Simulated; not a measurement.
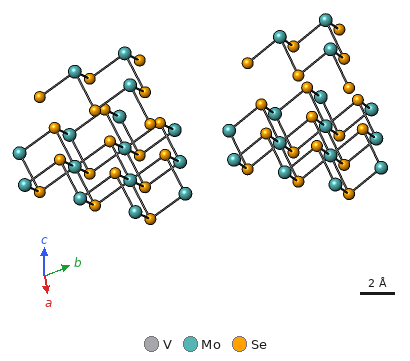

Two geometries of crystalline VMo3Se8 (a generated structure, set up in P-3m1) (coarse preliminary run), drawn at one scale. One is the start of a relaxation, the other its converged end. A ball-and-stick model of the atoms within 5.8 Å of the atom that moves most (axes of the cell of the calculation), seen from a free direction.

Computed with DFT PBE, scalar-relativistic, plane waves, PAW. (plane-wave cutoff 420 eV; k-point mesh 6 × 6 × 1; occupations gaussian; smearing width 0.1 eV; collinear spin; cell and atoms relaxed; force threshold 0.04 eV/Å; at most 70 steps)

Q: Which geometry has the lower energy?

A: The right one is the relaxed one. The largest moves relative to the cell, 0.24 Å, are those of Se atoms. By element the largest moves are Se 0.24 Å, Mo 0.17 Å. V stays in place. The drawn cell changes as follows: a = b 3.593 → 3.295 Å (−8.3 %), c 26.280 → 28.685 Å (+9.2 %); the volume changes by −8.2 %. Near-neighbour distances that change, for instance: Mo–Se 2.646 → 2.561 Å. Among the angles between lasting bonds that change: Mo–Se–Mo 85.5° → 80.1°, Se–Mo–Se 94.5° → 99.9°, Se–Mo–Se 85.5° → 80.1°. The space group stays P-3m1 (No. 164). After 6 accepted moves (7 points after the start) the energy has fallen by 139 meV per atom. Largest force component: 1.4 eV/Å at the start, 0.0095 eV/Å at the end. Pressure: −9.24 GPa at the start and 0.13 GPa at the end. The SCF was repeated once at an unchanged geometry on a basis and grid sized afresh for the cell, which shifted the energy by 0.1 meV per atom at most. The program noted that the starting moments weren't kept. The run may lie on a higher electronic state than the lowest, so the end point isn't shown to be the ground-state structure. Cost: 9.2 min on 4 threads of Intel(R) Xeon(R) Processor @ 2.50GHz (Skylake/Cascade Lake), with other jobs on the host, peak memory 1.3 GiB.

Limits of the set-up: layers or molecules are held without a dispersion correction, so their spacing is unreliable.
